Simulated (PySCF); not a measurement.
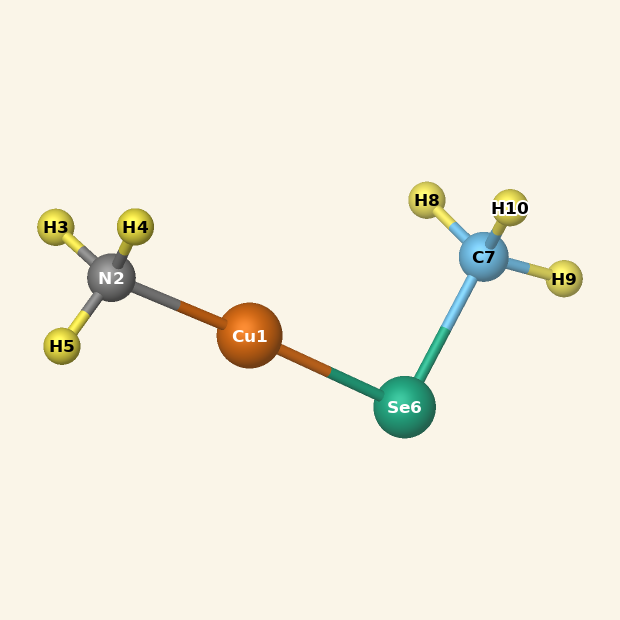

Charge 0, singlet. Computed geometry: PBE0-D3(BJ)/def2-SVP optimisation. No frequency run is at hand to confirm it as a minimum. Properties computed with PBE/pcJ-1 (pcSseg-1 on Cu) (pcSseg-1 on Se) indirect spin-spin coupling, non-relativistic, gas phase (PySCF 2.14.0). Isotopes: 13C, 1H, 15N.

Give the spin–spin coupling constants of these pairs, with the number of bonds between them: N2/H5, N2/H4, N2/H3.

```json
{"pair": "N2, H5", "bonds apart": "1", "J (Hz)": "−62.3"}
{"pair": "N2, H4", "bonds apart": "1", "J (Hz)": "−62.7"}
{"pair": "N2, H3", "bonds apart": "1", "J (Hz)": "−62.8"}
```

Cost: the PySCF run behind this (10 atoms in its input) needed 81 s of wall time on one thread of Intel Xeon at 2.5 GHz, with a peak memory of 0.68 GiB. The host was shared, so the time is rough.
